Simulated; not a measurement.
C₂H₇NSi: molecular dynamics (part 2 of 2)

The same run, continued: C₂H₇NSi, SMILES N=CC[SiH3]; UKS revPBE/def2-SVP. The geometry comes from this level: PBE0-D4/def2-TZVP.

### Trajectory as extended XYZ, continued
```
11
Properties=species:S:1:pos:R:3:forces:R:3 step=12 time_fs=24.0 energy=-11545.81778 temperature=536.4
N    -1.6537    1.6042    0.4962   -1.5635   1.0464  -1.5366
C    -0.7117    0.8664    0.9767   -0.3964   0.9991  -1.3674
C    -0.1993   -0.5400    0.4449   -0.2382   2.5107  -0.3032
Si    1.1482   -0.5814   -0.9357    0.3903  -0.7247  -1.3244
H    -2.3507    1.5482   -0.4327    2.4678  -1.2277   2.6803
H    -0.1549    1.5289    1.8013   -0.4478  -2.0104  -0.9664
H     0.3563   -0.9559    1.2286    1.4092  -0.9763   1.9845
H    -1.0170   -1.2444    0.3395   -0.7900  -0.3024  -0.6020
H     2.0350   -1.8513   -0.6964   -0.6350   0.5938  -0.1281
H     0.6852   -0.6223   -2.4618    0.0642  -0.0180   1.2598
H     2.1503    0.5494   -0.9192   -0.2606   0.1095   0.3036
11
Properties=species:S:1:pos:R:3:forces:R:3 step=13 time_fs=26.0 energy=-11546.27048 temperature=866.0
N    -1.6609    1.6211    0.4993   -0.0005   0.1595  -0.2714
C    -0.7228    0.8528    0.9740   -0.3923   2.0248  -0.7894
C    -0.2098   -0.5206    0.4498    0.7912   0.0440   1.5884
Si    1.1584   -0.5887   -0.9390   -0.2999  -0.9137  -1.4463
H    -2.2555    1.4891   -0.3922    1.2041  -1.0098   1.3093
H    -0.1682    1.4888    1.8265   -0.5460  -1.9608  -1.1107
H     0.3956   -1.0098    1.2911   -0.4808   0.4547  -0.4520
H    -1.0724   -1.2212    0.3475    0.1543   0.1947  -0.5216
H     2.1131   -1.8004   -0.7477   -0.6938   0.3764   0.0502
H     0.6664   -0.6355   -2.4579    0.0647  -0.0847   1.2569
H     2.0988    0.5404   -0.9864    0.1989   0.7149   0.3866
11
Properties=species:S:1:pos:R:3:forces:R:3 step=14 time_fs=28.0 energy=-11546.35779 temperature=1000.2
N    -1.6682    1.6385    0.5018    3.0853   0.4289   4.1590
C    -0.7352    0.8456    0.9687   -0.6537   1.9512  -0.8923
C    -0.2178   -0.5009    0.4597    0.8490  -1.5260   1.7671
Si    1.1682   -0.5973   -0.9442   -0.7474  -0.4392  -0.9783
H    -2.1139    1.3911   -0.3013   -1.9757  -1.8042  -3.6185
H    -0.2025    1.3734    1.8092    0.0722  -0.8679  -0.0199
H     0.4165   -1.0464    1.3365   -1.3020   1.1317  -1.3677
H    -1.1220   -1.1905    0.3356    0.9065   0.4534  -0.4148
H     2.1649   -1.7348   -0.7971   -0.4653  -0.0826   0.2474
H     0.6501   -0.6520   -2.4058   -0.1024  -0.1598   0.7119
H     2.0547    0.5587   -1.0390    0.3336   0.9145   0.4059
11
Properties=species:S:1:pos:R:3:forces:R:3 step=15 time_fs=30.0 energy=-11546.59456 temperature=1113.1
N    -1.6669    1.6572    0.5157    0.7045  -1.2892  -0.1577
C    -0.7497    0.8447    0.9605   -0.7578   0.6781  -1.6110
C    -0.2231   -0.4862    0.4754    0.7245  -1.7824   0.7248
Si    1.1770   -0.6065   -0.9509   -0.7300   0.7792  -0.0179
H    -2.0477    1.2238   -0.3490   -0.3517   0.0844  -0.1298
H    -0.2341    1.2245    1.7910    1.1818   0.7442   2.0798
H     0.3876   -1.0397    1.3295   -1.1719   1.0212  -0.9981
H    -1.1371   -1.1423    0.3077    0.8497   0.1505  -0.3862
H     2.1989   -1.6723   -0.8372   -0.0442  -0.5990   0.4137
H     0.6298   -0.6746   -2.3263   -0.4526  -0.2467  -0.3303
H     2.0234    0.6122   -1.0762    0.0477   0.4598   0.4125
11
Properties=species:S:1:pos:R:3:forces:R:3 step=16 time_fs=32.0 energy=-11546.30133 temperature=883.5
N    -1.6637    1.6723    0.5292   -0.5871  -2.9414  -2.9800
C    -0.7667    0.8460    0.9472    1.1292   0.6177   0.8227
C    -0.2261   -0.4771    0.4935    0.1412  -0.5435  -1.6257
Si    1.1848   -0.6146   -0.9575   -0.4145   1.9350   0.8940
H    -1.9948    1.0592   -0.4017    0.1641   2.1478   1.9462
H    -0.2205    1.1036    1.8526    0.2337   0.8355   0.8953
H     0.3136   -0.9938    1.2843    0.0719  -0.1563   0.9062
H    -1.1195   -1.0882    0.2649    0.1227  -0.5053  -0.4923
H     2.2313   -1.6326   -0.8616    0.2212  -0.8239   0.4839
H     0.5920   -0.7067   -2.2593   -0.7847  -0.3284  -1.2361
H     1.9938    0.6834   -1.0976   -0.2976  -0.2373   0.3856
11
Properties=species:S:1:pos:R:3:forces:R:3 step=17 time_fs=34.0 energy=-11545.81691 temperature=548.6
N    -1.6620    1.6794    0.5345   -0.8393  -3.1304  -3.3378
C    -0.7801    0.8492    0.9364    3.0092   0.3884   3.6688
C    -0.2286   -0.4697    0.5063   -0.6491   0.8383  -3.9771
Si    1.1921   -0.6201   -0.9630   -0.2952   2.2758   0.8471
H    -1.9354    0.9764   -0.3800   -0.2336   2.7747   1.7038
H    -0.1978    1.0145    1.9487   -0.9788   0.8822  -1.0546
H     0.2422   -0.9538    1.2736    1.3205  -1.5390   2.9139
H    -1.0972   -1.0534    0.2031   -0.3592  -0.8695  -0.5299
H     2.2724   -1.6243   -0.8675    0.0428  -0.5691   0.4313
H     0.5241   -0.7516   -2.2394   -0.5746  -0.3166  -0.9595
H     1.9527    0.7457   -1.1043   -0.4427  -0.7348   0.2939
11
Properties=species:S:1:pos:R:3:forces:R:3 step=18 time_fs=36.0 energy=-11546.01658 temperature=642.2
N    -1.6627    1.6779    0.5306   -0.4475  -2.1100  -1.9686
C    -0.7839    0.8537    0.9374    3.4246   0.1423   4.7498
C    -0.2332   -0.4597    0.5064    0.5275  -1.2044  -1.7572
Si    1.1990   -0.6225   -0.9673   -0.6038   1.8432   0.2179
H    -1.8848    0.9999   -0.2928   -0.9833   1.9707  -0.0757
H    -0.2127    0.9589    2.0046   -1.1791   1.1020  -1.6212
H     0.2212   -0.9726    1.3747   -0.2211  -0.1173   0.0737
H    -1.0887   -1.0517    0.1209    0.0841  -0.5123  -0.1310
H     2.3151   -1.6378   -0.8569   -0.3768  -0.0887   0.3068
H     0.4340   -0.8087   -2.2563    0.1230  -0.1664   0.0579
H     1.8945    0.7801   -1.0998   -0.3476  -0.8591   0.1476
11
Properties=species:S:1:pos:R:3:forces:R:3 step=19 time_fs=38.0 energy=-11545.85755 temperature=579.7
N    -1.6647    1.6705    0.5213    1.2312   1.2534   2.9398
C    -0.7767    0.8587    0.9538    2.3203   0.1132   3.7361
C    -0.2362   -0.4535    0.5009    0.7633  -2.6081  -0.2760
Si    1.2051   -0.6224   -0.9713   -1.1226   1.0074  -0.0858
H    -1.8717    1.0989   -0.2083   -2.3171  -1.5493  -4.8117
H    -0.2728    0.9454    1.9985   -0.6235   1.2207  -0.9527
H     0.1917   -0.9961    1.4790   -0.9162   0.6822  -1.9364
H    -1.0768   -1.0697    0.0333    0.6428   0.1124   0.4744
H     2.3436   -1.6548   -0.8344   -0.6718   0.2875   0.1714
H     0.3482   -0.8724   -2.2710    0.7407   0.0272   0.7745
H     1.8227    0.7816   -1.0896   -0.0472  -0.5465  -0.0336
11
Properties=species:S:1:pos:R:3:forces:R:3 step=20 time_fs=40.0 energy=-11546.23982 temperature=791.4
N    -1.6632    1.6665    0.5201    0.6146  -0.7802   0.4549
C    -0.7619    0.8641    0.9821   -0.4026  -0.2908  -0.7513
C    -0.2367   -0.4556    0.4944    0.7583  -2.3869   0.2568
Si    1.2096   -0.6208   -0.9754   -1.6801   0.0505   0.0734
H    -1.9475    1.1390   -0.3080   -0.6680   0.3716  -1.1655
H    -0.3570    0.9786    1.9559    0.7608   1.3073   1.7043
H     0.1269   -0.9934    1.5093   -0.6583   0.5228  -2.1822
H    -1.0403   -1.0835   -0.0364    0.5450   0.4578   0.8120
H     2.3464   -1.6608   -0.8053   -0.6823   0.4239   0.0613
H     0.2905   -0.9353   -2.2560    1.0471   0.1732   0.9632
H     1.7489    0.7621   -1.0807    0.3654   0.1507  -0.2268
11
Properties=species:S:1:pos:R:3:forces:R:3 step=21 time_fs=42.0 energy=-11546.27191 temperature=862.8
N    -1.6601    1.6604    0.5201   -0.3979  -1.6776  -1.9132
C    -0.7485    0.8686    1.0082   -1.7930  -0.5782  -3.2300
C    -0.2347   -0.4654    0.4888    0.8314  -0.6784  -0.0954
Si    1.2119   -0.6192   -0.9795   -2.0647  -0.5242   0.5399
H    -2.0492    1.1934   -0.4528    1.1467   1.2809   2.2845
H    -0.4124    1.0622    1.9785    1.0858   1.0010   2.2196
H     0.0366   -0.9707    1.4561    0.1580  -0.4467  -0.7235
H    -0.9827   -1.0798   -0.0753   -0.2452   0.3169   0.5816
H     2.3231   -1.6506   -0.7738   -0.3938   0.2991   0.0136
H     0.2728   -0.9917   -2.2040    1.0051   0.2206   0.7013
H     1.6889    0.7484   -1.0804    0.6677   0.7866  -0.3784
11
Properties=species:S:1:pos:R:3:forces:R:3 step=22 time_fs=44.0 energy=-11546.07838 temperature=733.9
N    -1.6580    1.6497    0.5149   -0.5314  -1.0282  -1.8670
C    -0.7407    0.8712    1.0240   -1.4593   0.3172  -1.1735
C    -0.2301   -0.4775    0.4828    0.9397   1.9351  -1.7510
Si    1.2113   -0.6184   -0.9829   -1.9637  -0.0536   1.2682
H    -2.1073    1.2972   -0.5106    1.7319   0.6397   2.8903
H    -0.4264    1.1845    2.0863    0.1428  -0.3636  -1.1362
H    -0.0480   -0.9650    1.3749    1.0947  -2.0962   2.2678
H    -0.9343   -1.0639   -0.0920   -1.2739  -0.1013  -0.1016
H     2.2845   -1.6288   -0.7416    0.1239  -0.0308   0.0477
H     0.2936   -1.0400   -2.1250    0.5526   0.1009  -0.0182
H     1.6541    0.7648   -1.0946    0.6428   0.6808  -0.4265
11
Properties=species:S:1:pos:R:3:forces:R:3 step=23 time_fs=46.0 energy=-11546.08818 temperature=703.5
N    -1.6574    1.6360    0.5044    0.3122  -0.0049   0.0386
C    -0.7376    0.8748    1.0361   -1.5258   0.9993  -0.4959
C    -0.2224   -0.4834    0.4712    1.1537   1.3406   0.0869
Si    1.2080   -0.6176   -0.9845   -1.3073   1.1648   2.1384
H    -2.0992    1.4260   -0.4577    1.1713  -0.4638   1.3131
H    -0.4349    1.2933    2.1510   -0.0867  -1.3422  -2.4022
H    -0.0909   -1.0398    1.3803    0.8359  -1.1289   0.8191
H    -0.9345   -1.0518   -0.1126   -1.3327   0.0437  -0.1848
H     2.2506   -1.6082   -0.7074    0.6109  -0.3327   0.1274
H     0.3357   -1.0846   -2.0462   -0.2219  -0.2237  -1.0703
H     1.6440    0.8073   -1.1253    0.3902  -0.0523  -0.3703
11
Properties=species:S:1:pos:R:3:forces:R:3 step=24 time_fs=48.0 energy=-11545.77493 temperature=518.1
N    -1.6559    1.6223    0.4940    3.1086   1.0758   6.0007
C    -0.7394    0.8817    1.0467   -1.5475   0.9542  -0.8512
C    -0.2110   -0.4850    0.4597    0.2545  -0.6505   1.7576
Si    1.2030   -0.6151   -0.9831   -0.6608   1.8256   2.4803
H    -2.0461    1.5375   -0.3542   -1.6337  -1.5523  -4.6950
H    -0.4468    1.3512    2.1238    0.0787  -1.6255  -1.9682
H    -0.1020   -1.1582    1.4172    0.4594   0.7032  -1.4937
H    -0.9859   -1.0379   -0.1404   -0.2718   0.7003   0.5016
H     2.2399   -1.6002   -0.6682    0.6902  -0.2758   0.1354
H     0.3694   -1.1380   -2.0082   -0.6169  -0.4356  -1.6094
H     1.6487    0.8481   -1.1703    0.1394  -0.7194  -0.2581
11
Properties=species:S:1:pos:R:3:forces:R:3 step=25 time_fs=50.0 energy=-11546.03671 temperature=615.6
N    -1.6458    1.6115    0.5002    0.1858   1.7325   1.2512
C    -0.7461    0.8917    1.0545   -0.8090  -1.0111  -2.4261
C    -0.1987   -0.4887    0.4539   -0.7358  -1.2350   1.7138
Si    1.1969   -0.6102   -0.9784   -0.6237   1.2027   1.7635
H    -2.0555    1.5901   -0.4304    0.1971  -1.2720  -0.5225
H    -0.4558    1.3469    2.0210    0.6515  -0.8153   0.3695
H    -0.0955   -1.2501    1.3970    0.3232   1.4455  -1.9165
H    -1.0480   -0.9971   -0.1492    0.5984   0.9093   0.8531
H     2.2557   -1.6028   -0.6236    0.3382   0.1220   0.0107
H     0.3797   -1.2083   -2.0318   -0.1148  -0.0989  -0.9577
H     1.6588    0.8614   -1.2254   -0.0109  -0.9797  -0.1390
11
Properties=species:S:1:pos:R:3:forces:R:3 step=26 time_fs=52.0 energy=-11545.92302 temperature=615.1
N    -1.6352    1.6054    0.5098   -2.2840   2.8032  -2.4939
C    -0.7556    0.8985    1.0546   -0.0736  -3.6875  -4.5493
C    -0.1887   -0.4964    0.4536   -1.1748  -0.3464   0.7779
Si    1.1900   -0.6035   -0.9712   -0.7797  -0.0007   0.7453
H    -2.0573    1.5940   -0.5270    1.3249  -1.2427   2.4866
H    -0.4397    1.3113    1.9318    1.5679   0.6992   3.5885
H    -0.0766   -1.2871    1.3031    0.3145   1.1115  -0.9685
H    -1.0875   -0.9213   -0.1252    0.7276   0.5154   0.5506
H     2.2845   -1.6007   -0.5783   -0.1038   0.5124  -0.1407
H     0.3856   -1.2828   -2.0923    0.5273   0.4432   0.0574
H     1.6685    0.8372   -1.2862   -0.0463  -0.8075  -0.0538
11
Properties=species:S:1:pos:R:3:forces:R:3 step=27 time_fs=54.0 energy=-11546.20267 temperature=789.7
N    -1.6308    1.6070    0.5126   -2.5100   2.8851  -2.8345
C    -0.7653    0.8935    1.0400    2.2664  -2.8431  -0.5535
C    -0.1825   -0.5052    0.4558   -1.1273   2.3399  -1.2729
Si    1.1820   -0.5969   -0.9629   -0.8183  -1.0467   0.0358
H    -2.0083    1.5503   -0.5287    0.9665  -0.9923   2.3327
H    -0.3634    1.3024    1.9799    0.2162  -0.4002   0.6488
H    -0.0455   -1.2816    1.1715    0.5368  -0.8365   1.4387
H    -1.0992   -0.8252   -0.0799    0.0421  -0.2695  -0.2666
H     2.3095   -1.5789   -0.5382   -0.3813   0.6688  -0.2050
H     0.4117   -1.3407   -2.1508    0.7799   0.7643   0.7217
H     1.6766    0.7819   -1.3493    0.0289  -0.2699  -0.0451
11
Properties=species:S:1:pos:R:3:forces:R:3 step=28 time_fs=56.0 energy=-11546.19716 temperature=815.6
N    -1.6334    1.6166    0.5076   -0.4199   2.0281   0.6564
C    -0.7677    0.8792    1.0236    3.3101  -1.2610   2.2901
C    -0.1798   -0.5066    0.4539   -0.8820   3.4839  -1.7897
Si    1.1728   -0.5916   -0.9545   -0.7414  -1.6191  -0.3752
H    -1.9219    1.4683   -0.4409   -0.5239  -0.9537  -1.1500
H    -0.2784    1.2781    2.0531   -1.0282  -0.9718  -1.5909
H     0.0064   -1.3082    1.0944    0.5018  -1.4631   2.1543
H    -1.1093   -0.7389   -0.0447   -0.6481  -0.9889  -0.9148
H     2.3200   -1.5313   -0.5058   -0.4030   0.5583  -0.1421
H     0.4680   -1.3696   -2.1820    0.6801   0.7934   0.9645
H     1.6857    0.7159   -1.4146    0.1544   0.3941  -0.1026
11
Properties=species:S:1:pos:R:3:forces:R:3 step=29 time_fs=58.0 energy=-11546.21826 temperature=875.1
N    -1.6371    1.6318    0.5043    1.2481   1.0189   2.7780
C    -0.7596    0.8608    1.0144    2.8771   0.0594   2.9193
C    -0.1800   -0.4967    0.4462   -0.9269   0.8186  -0.3515
Si    1.1625   -0.5886   -0.9466   -0.4743  -1.3495  -0.5918
H    -1.8551    1.3491   -0.3966   -1.2119  -1.1620  -3.0458
H    -0.2324    1.2163    2.0658   -1.3637  -0.7317  -1.9529
H     0.0779   -1.3911    1.0996   -0.4352   1.1233   0.1640
H    -1.1444   -0.6901   -0.0443   -0.0485  -1.2536  -0.6771
H     2.3151   -1.4620   -0.4786   -0.1415   0.2317   0.0412
H     0.5506   -1.3681   -2.1764    0.3210   0.5243   0.7892
H     1.7009    0.6647   -1.4841    0.1558   0.7206  -0.0727
11
Properties=species:S:1:pos:R:3:forces:R:3 step=30 time_fs=60.0 energy=-11546.29941 temperature=924.8
N    -1.6373    1.6500    0.5088    1.2103  -2.1504  -1.3275
C    -0.7420    0.8425    1.0146    1.2832   0.7195   1.4468
C    -0.1831   -0.4842    0.4373   -1.5027  -0.7792  -0.1771
Si    1.1515   -0.5873   -0.9395    0.0882  -0.1669  -0.5621
H    -1.8345    1.1846   -0.4691   -0.2654   0.9632   1.4275
H    -0.2384    1.1260    2.0034   -0.7495   0.0429  -0.6136
H     0.1330   -1.4314    1.1111   -0.9790   2.1927  -0.6633
H    -1.1816   -0.6891   -0.0700    0.9235  -1.1010  -0.1163
H     2.3047   -1.3834   -0.4497    0.2887  -0.1590   0.2896
H     0.6462   -1.3466   -2.1404   -0.2309  -0.0817   0.1144
H     1.7221    0.6408   -1.5569   -0.0663   0.5201   0.1817
```

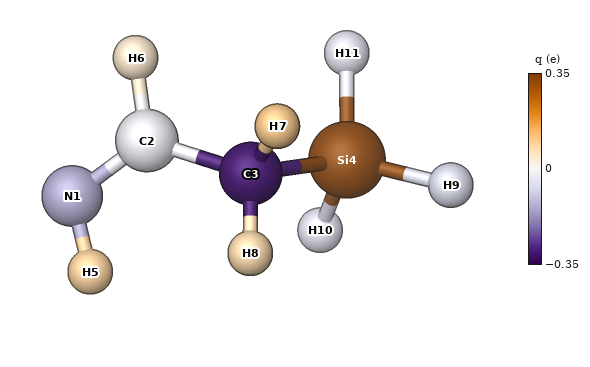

Figure 1. Mulliken charges, as the colour of each atom (ball-and-stick view, seen at a tilt; atoms are numbered from 1 in the order of the input). By element: N −0.14, C −0.31 to −0.02, Si +0.33 and H −0.07 to +0.10 e.

This output came from the following input.

### Input file
```yaml
crystal:
  periodic: [false, false, false]
  atoms:
    - {symbol: N, position_ang: [-1.637103, 1.511046, 0.466091]}
    - {symbol: C, position_ang: [-0.594671, 0.890549, 0.822096]}
    - {symbol: C, position_ang: [-0.197841, -0.508304, 0.490798]}
    - {symbol: Si, position_ang: [1.100305, -0.546029, -0.883762]}
    - {symbol: H, position_ang: [-2.246129, 0.909475, -0.093403]}
    - {symbol: H, position_ang: [0.128290, 1.450749, 1.424898]}
    - {symbol: H, position_ang: [0.241152, -0.998179, 1.366331]}
    - {symbol: H, position_ang: [-1.062611, -1.096049, 0.167873]}
    - {symbol: H, position_ang: [1.550841, -1.945186, -1.105508]}
    - {symbol: H, position_ang: [0.513973, -0.010805, -2.138816]}
    - {symbol: H, position_ang: [2.269094, 0.285834, -0.495998]}
basis:
  gaussian: {orbitals: def2-SVP}
magnetization: {spin_polarized: true, initial_magnetization: 0}
hamiltonian: {xc: {name: revPBE}}
md: {timestep: 2 fs, n_steps: 30, ensemble: nvt_nose_hoover, temperature: 1500, initial_velocities: maxwell_boltzmann, seed: 22}
```

Run as:
```bash
dft run in.yaml --threads 2 --pin off --events-out ev --progress --plain --max-ram 4352MiB
```

### Key numbers

```csv
quantity,value
outcome,finished
mean temperature over the second half,751 K
trajectory,"30 steps, 60 fs"
ensemble,nvt_nose_hoover
temperature in the input,1500 K
time step,2 fs
potential energy (last step),−11546.2995 eV
SCF solution under orbital rotations (last step),stable
largest force (length of the vector) (last step),2.802 eV/Å
dipole moment (last step),1.97 D
hardware,"2 threads of Arm Neoverse V2, 23 GiB of memory available, shared host"
wall time,66 s (CPU time 2.1 min)
peak memory,0.15 GiB
```

So short a trajectory is not equilibrated. The mean temperature stays far from the 1500 K of the thermostat over the second half: the run isn't equilibrated.
